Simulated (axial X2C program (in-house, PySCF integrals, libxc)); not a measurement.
# Relativistic diatomic calculation for BhS⁺

BhS⁺, single determinant with Ω = 1. Computed at this level: LDA, two-component X2C with atomic mean-field Coulomb and Gaunt terms, Bh dyall-cv3z, S dyall-av3z (cores contracted) (axial X2C program (in-house, PySCF integrals, libxc)).

## The program's output
```
two-component X2C + atomic mean field  LDA
basis functions 283  fitting functions 1258  grid points 5078
iter        total energy     max residual
   1     -42086.824398907     4.61e+00
   2     -42086.842910467     5.15e-02
   3     -42086.573161608     8.31e-02
   4     -42086.851315659     1.68e-02
   5     -42086.857819485     3.91e-03
   6     -42086.858016655     3.89e-03
   7     -42086.858360119     4.81e-04
   8     -42086.858361075     1.31e-04
   9     -42086.858361520     2.66e-05
  10     -42086.858361545     6.51e-06
  11     -42086.858361547     4.72e-06
  12     -42086.858361548     9.71e-07
converged
one-electron -57554.03947712  Coulomb 15741.43890506  exact exchange 0.00000000  xc functional -657.41883684  nuclear repulsion 435.97275510  atomic mean-field constant -52.81170775
```

## The points of the curve

| R (Å) | E (hartree) | dipole (D; origin at the first atom, positive when the second is positive) | highest filled (eV) | lowest empty (eV) |
| --- | --- | --- | --- | --- |
| 1.953 | −42086.849652 | 1.76 | −11.47 | −11.67 |
| 2.016 | −42086.857459 | 1.74 | −11.49 | −11.70 |
| 2.078 | −42086.858362 | 1.74 | −11.52 | −11.74 |
| 2.151 | −42086.853099 | 1.73 | −11.56 | −11.78 |
| 2.224 | −42086.843147 | 1.74 | −11.59 | −11.82 |

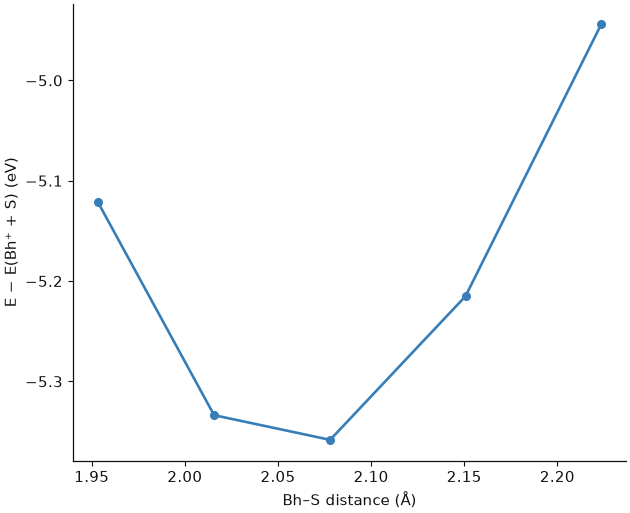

*Energy at 5 bond lengths, for one set of occupations held fixed; the line joins the points.*

A polynomial of degree 3 through 5 points gives rₑ = 2.056 Å, ωₑ = 612.6 cm⁻¹ and Bₑ = 0.1395 cm⁻¹. The minimum lies 5.37 eV below Bh⁺ + S, each computed as one determinant at the same level.

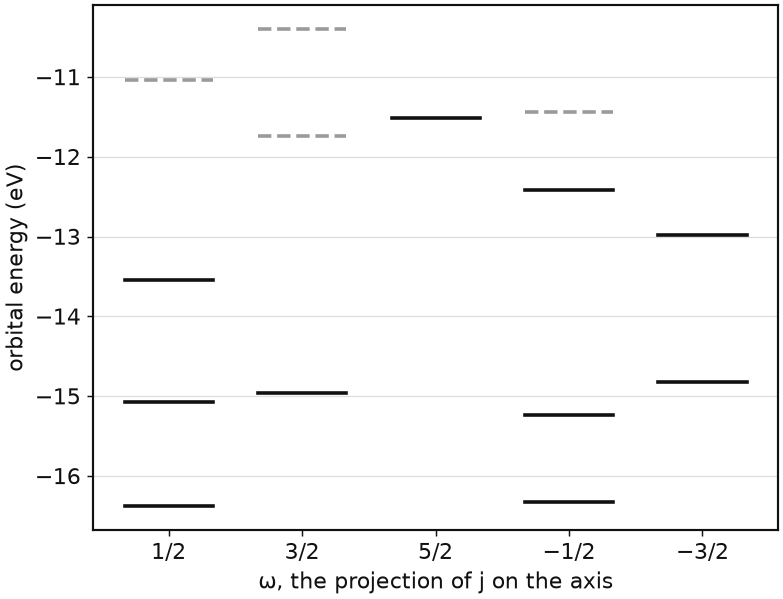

*Orbital energies near the frontier at 2.08 Å, filled (solid) and empty (dashed).*

The highest filled spinor (5/2; 97 % Bh d) lies at −11.52 eV, the lowest empty one (3/2; 82 % Bh d, 11 % S p) at −11.74 eV.

## The input
```
{"zs": [107, 16], "q": 1, "bas": ["dyall-cv3z", "dyall-av3z"], "levels": ["PBE0", "HF", "LDA"], "cc": true, "r0": 2.22, "thr": -1.0, "nmax": 90, "npts": 10, "nst": 2, "ntry": 6}
```

The line is the task of a batch: nuclear charges, charge, bases, the levels to run, a first guess of the distance and further settings. This report covers LDA with spin-orbit coupling. The log is that of the reference distance 2.078 Å.

Launched within a batch (the task file carries these settings):
```bash
python <driver script> task.json out
```

## Results in brief

- outcome: converged
- bond length rₑ: 2.056 Å
- ωₑ: 612.6 cm⁻¹
- energy at the minimum: −42086.85870 hartree
- depth below the fragments: 5.37 eV
- hardware: 1 thread of Intel Xeon (Sapphire Rapids), 10 GiB of memory available, shared host
- wall time: 2.7 s

## Notes

To bear in mind: 5 of the 10 points asked for were kept; at every distance an empty level lies below a filled one, since the occupations are held fixed.
